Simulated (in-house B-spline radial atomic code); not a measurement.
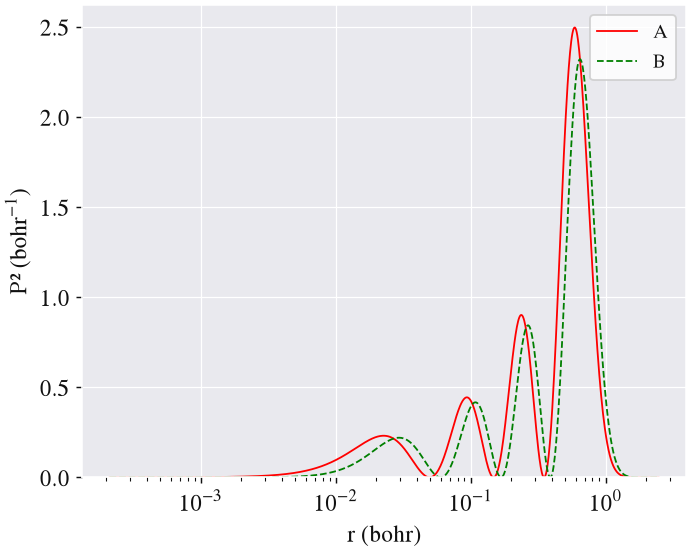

System: the Am²⁷⁺ ion, configuration [Ar] 3d10 4s1 4p6 4d10 4f14 5s2 5p5 5d2 (5p1/2: 1, 5p3/2: 4, 5d3/2: 0.8, 5d5/2: 1.2). Method: Dirac-Hartree-Fock, average of configuration, Fermi nucleus, basis-set limit; computed with an in-house B-spline radial code.

The plot shows the radial probability densities P² (large components) of 5p1/2 and 5p3/2.

Question: Which curve belongs to which orbital?

Answer: A is 5p1/2; B is 5p3/2. 5p1/2: outer maximum at 0.590 bohr, ⟨r⟩ = 0.604 bohr, 3 nodes, eigenvalue −956.2 eV; 5p3/2: outer maximum at 0.647 bohr, ⟨r⟩ = 0.660 bohr, 3 nodes, eigenvalue −868.1 eV.

The run behind this took 0.87 s of wall time on one thread (processor not recorded).
